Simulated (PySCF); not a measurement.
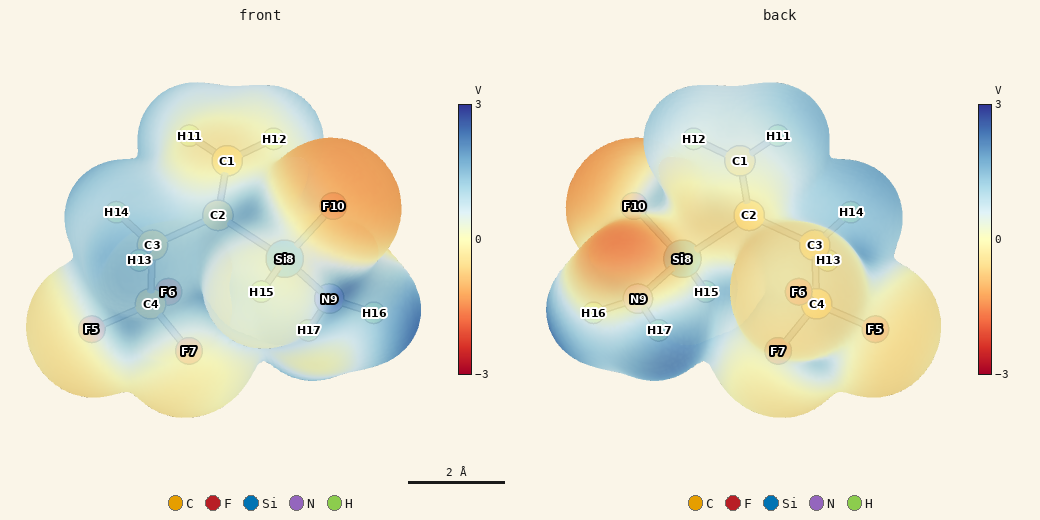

Figure 1: C$_{4}$H$_{7}$F$_{4}$NSi. The molecular electrostatic potential painted on the density surface at 0.004 e/bohr³, seen from the front and from behind; red is negative and blue positive.

Geometry: GFN2-xTB.

Theory: PBE0/pcSseg-1, SCF density, gas phase, non-relativistic in PySCF 2.14.0.

```tsv
atom	x (Å)	y (Å)	z (Å)
C	-0.1585	-1.7040	-1.1101
C	0.0202	-0.8583	-0.1059
C	1.4157	-0.4702	0.3110
C	1.7178	0.9542	-0.0973
F	2.9842	1.3044	0.1856
F	1.5512	1.1677	-1.4097
F	0.9377	1.8567	0.5276
Si	-1.4292	-0.0874	0.8318
N	-2.0665	1.1941	-0.1034
F	-2.6260	-1.1672	0.8714
H	0.6639	-2.1486	-1.6517
H	-1.1473	-1.9909	-1.4219
H	1.5351	-0.5260	1.3947
H	2.1646	-1.1065	-0.1670
H	-1.1001	0.1160	2.2390
H	-2.9969	1.5268	0.0929
H	-1.4730	1.9514	-0.3969
```

**Where is the surface potential most negative and most positive?**

The most negative region (about −1.5 V) lies over N9, the most positive (about +2.2 V) over Si8, H16 and H17. N9 is a likely acceptor of a hydrogen bond.

**How polar is the molecule by this calculation?**

Its dipole moment is 0.54 D.

Cost: the PBE0/pcSseg-1 NMR shielding run behind this (17 atoms in its input) took 48 s of wall time on one thread of Arm Neoverse V2, with a peak memory of 0.95 GiB. The host was shared, so the time is rough.
